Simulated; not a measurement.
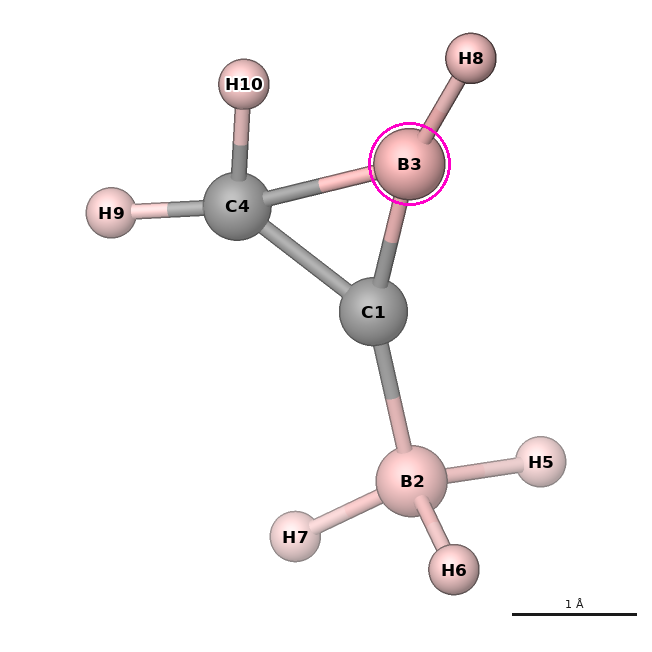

Orthographic view. Distant atoms are faded towards the background colour. The computed structure is the end point of a PBE-D4/def2-SVP optimisation. No frequency run is at hand to confirm it as a minimum.

### Which atoms are bonded to the circled atom?

The circled atom is B3; it is bonded to C1, C4, H8.

### Which atom is nearest the viewer?

H8, 1.5 Å in front of the mean position.

### Of B2 and H6, which is nearer the viewer?

H6; the bond to B2 points away from the viewer, so it looks shorter than its 1.24 Å.

### What is the shortest path along bonds from the circled atom to H6?

B3–C1–B2–H6, 3 bonds; through space the two are 3.35 Å apart.

The calculation behind this (10 atoms in its input) took 16 s on 2 threads of Arm Neoverse V1. The host was shared, so the time is rough. The program was a development build.
